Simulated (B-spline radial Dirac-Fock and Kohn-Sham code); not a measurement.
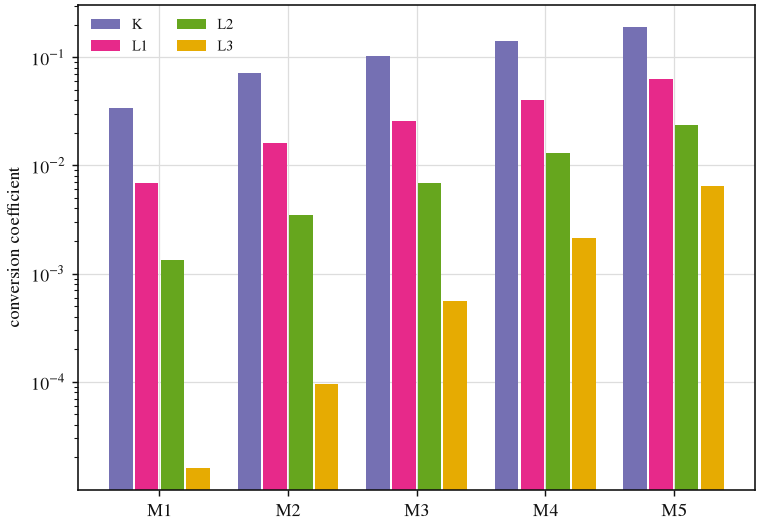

Internal conversion coefficients by shell for magnetic multipoles at a transition energy of 1570 keV (K and L shells). System: hassium (Z = 108). Computed with a radial B-spline solver: a Dirac–Hartree–Slater potential of the neutral atom, no hole, surface-current nucleus.

The shells shown sum to 0.0419 (M1), 0.0907 (M2), 0.135 (M3), 0.196 (M4), 0.283 (M5). The largest bar is K for M1, K for M2, K for M3, K for M4, K for M5.
